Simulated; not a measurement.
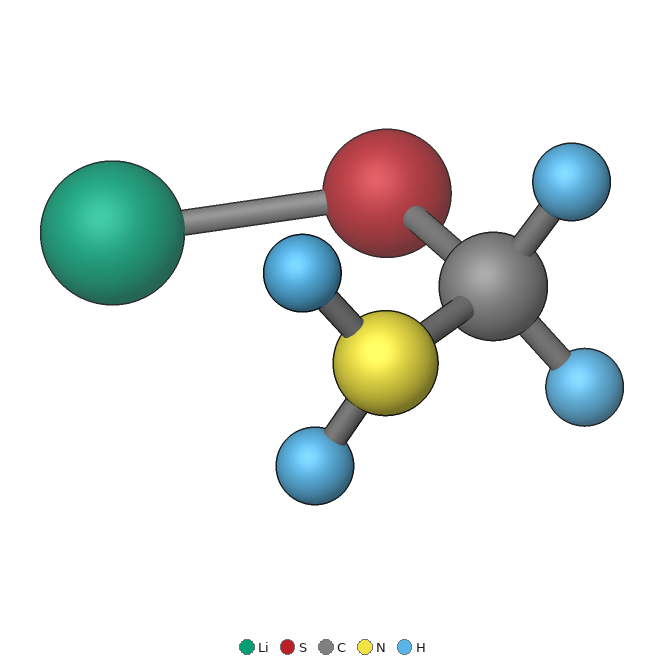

The geometry was computed by an optimisation with PBE0-D4/def2-TZVP. No frequency run is at hand to confirm it as a minimum. Level of theory: RKS PBE0-D4/def2-TZVPP.

> Give the HOMO–LUMO gap at this level.

3.87 eV.

> Estimate the dispersion correction.

−11.6 kJ/mol.

> Estimate the HOMO energy (Kohn–Sham orbital).

−5.27 eV.

A run of the PBE0-D4/def2-TZVPP calculation behind this (8 atoms in its input) took 2.4 s (wall time) on 2 threads of Arm Neoverse V2. The host was shared, so the time is rough. The program was a development build.
